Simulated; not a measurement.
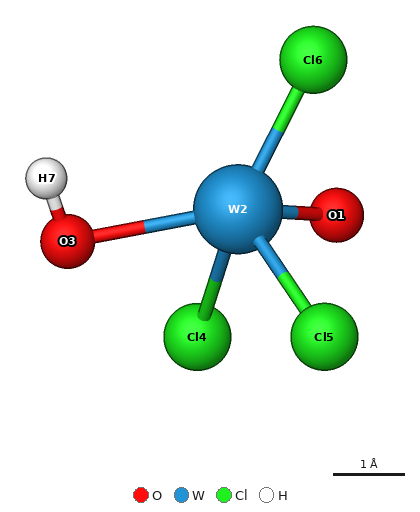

WHO₂Cl₃ (coarse preliminary run), before the relaxation. The picture is a ball-and-stick view, seen at a tilt.

The start comes from a force field.

The calculation used an electronic-structure code, RKS PBE-D4/def2-SVP.

Input
```yaml
crystal:
  periodic: [false, false, false]
  atoms:
    - {symbol: O, position_ang: [-2.087000, 0.232600, -0.090200]}
    - {symbol: W, position_ang: [-0.081300, 0.386300, 0.094600]}
    - {symbol: O, position_ang: [1.768400, -1.232600, 0.300000]}
    - {symbol: Cl, position_ang: [-1.011500, -2.068800, -1.056200]}
    - {symbol: Cl, position_ang: [0.099500, 1.539700, -2.208300]}
    - {symbol: Cl, position_ang: [-0.816100, 1.943400, 1.758200]}
    - {symbol: H, position_ang: [2.189200, -0.868500, 1.156200]}
basis:
  gaussian: {orbitals: def2-SVP}
hamiltonian: {xc: pbe, dispersion: d4}
relax: {f_tol: 0.03, max_steps: 200}
```

Launched with:
```bash
dft run in.yaml --threads 4 --pin off --events-out ev --progress --plain --max-ram 11315MiB
```

### Where does the relaxation end?

The energy falls by 7.424 eV in 20 geometry steps. Largest force component: 7.5 eV/Å at the start, 0.011 eV/Å at the end. The largest move after the best rigid fit is that of Cl6, 1.40 Å. By element the largest moves are Cl 1.40 Å, H 1.13 Å, O 0.97 Å, W 0.40 Å. Some distances before and after: W2–O3 2.467 → 1.891 Å, W2–Cl4 2.867 → 2.334 Å, O1–W2 2.020 → 1.697 Å, W2–Cl5 2.582 → 2.326 Å. Among the angles between lasting bonds that change: O3–W2–Cl6 126.8° → 87.5°, O1–W2–Cl4 64.9° → 100.6°, O3–W2–Cl5 108.4° → 142.4°. Cost: 46 s on 4 threads of Arm Neoverse V1 (shared host).

History of the run:

```json
{"step": "0", "E − E(0), eV": "0.0000", "largest force component, eV/Å": "7.4867"}
{"step": "1", "E − E(0), eV": "-3.4726", "largest force component, eV/Å": "3.2245"}
{"step": "2", "E − E(0), eV": "-5.1075", "largest force component, eV/Å": "2.8132"}
{"step": "3", "E − E(0), eV": "-6.1490", "largest force component, eV/Å": "1.6260"}
{"step": "4", "E − E(0), eV": "-6.6727", "largest force component, eV/Å": "0.7655"}
{"step": "5", "E − E(0), eV": "-6.8735", "largest force component, eV/Å": "0.5624"}
{"step": "6", "E − E(0), eV": "-6.9242", "largest force component, eV/Å": "0.3581"}
{"step": "7", "E − E(0), eV": "-7.0372", "largest force component, eV/Å": "0.2443"}
{"step": "8", "E − E(0), eV": "-7.1014", "largest force component, eV/Å": "1.1198"}
{"step": "9", "E − E(0), eV": "-7.2090", "largest force component, eV/Å": "1.3226"}
{"step": "10", "E − E(0), eV": "-7.3516", "largest force component, eV/Å": "0.6567"}
{"step": "11", "E − E(0), eV": "-7.4135", "largest force component, eV/Å": "0.2414"}
{"step": "12", "E − E(0), eV": "-7.4218", "largest force component, eV/Å": "0.0997"}
{"step": "13", "E − E(0), eV": "-7.4231", "largest force component, eV/Å": "0.0394"}
{"step": "14", "E − E(0), eV": "-7.4233", "largest force component, eV/Å": "0.0895"}
{"step": "15", "E − E(0), eV": "-7.4236", "largest force component, eV/Å": "0.0363"}
{"step": "16", "E − E(0), eV": "-7.4237", "largest force component, eV/Å": "0.0730"}
{"step": "17", "E − E(0), eV": "-7.4238", "largest force component, eV/Å": "0.0248"}
{"step": "18", "E − E(0), eV": "-7.4239", "largest force component, eV/Å": "0.0131"}
{"step": "19", "E − E(0), eV": "-7.4240", "largest force component, eV/Å": "0.0097"}
{"step": "20", "E − E(0), eV": "-7.4240", "largest force component, eV/Å": "0.0112"}
```

Final geometry:

```xyz
7

O    -1.6606   -0.2809    0.6136
W    -0.2146    0.1216   -0.1772
O     1.2326   -0.7154    0.7066
Cl   -0.1024   -1.5883   -1.7618
Cl   -0.7197    1.5240   -1.9627
Cl    0.3392    2.0740    0.9838
H     1.1867   -1.2028    1.5520
```

After the run, drawn alike:

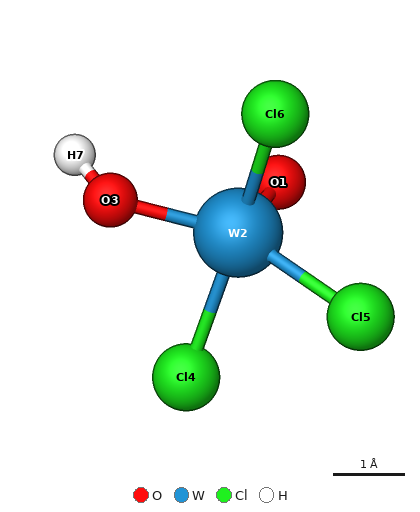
